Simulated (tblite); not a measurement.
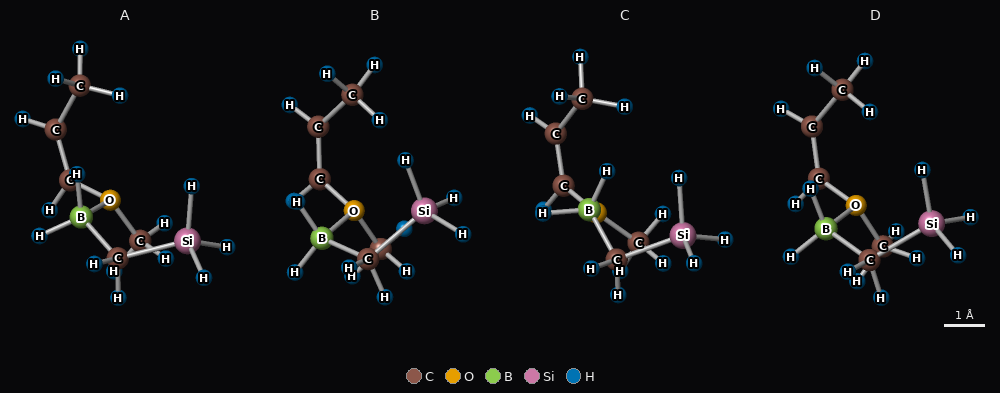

4 geometries from one relaxation of C$_{5}$H$_{15}$BOSi, in shuffled order. A ball-and-stick model, seen from a free direction.

These are results of tblite 0.8.0, GFN2-xTB geometry optimisation, gas phase, not measurements. 

Put them in the order of the run, from the start to the converged end.

C, A, D, B. They are steps 0, 46, 98, 176, at +1.192 eV, +0.164 eV, +0.068 eV relative to the last. The energy falls by 1.192 eV in 176 geometry steps. The largest moves after the best rigid fit, 1.70 Å, are those of H atoms. By element the largest moves are H 1.70 Å, B 0.85 Å, Si 0.67 Å, C 0.53 Å, O 0.21 Å. Some distances before and after: B–O 1.477 → 1.696 Å, C–H 1.142 → 1.090 Å, H–Si 1.445 → 1.477 Å, C–H 1.124 → 1.095 Å. Bond angles that change, for instance: O–B–H 116.1° → 102.4°, C–O–B 122.8° → 110.9°, C–O–B 122.8° → 112.5°. Among other motions, groups turn about B–C by about 45°, C–C by about 40°, C–Si by about 25°.

Time and hardware: the GFN2-xTB geometry optimisation behind this (23 atoms in its input) took 2.6 s of wall time on one thread of Arm Neoverse N1, with a peak memory of 0.18 GiB. The host was shared with other jobs.
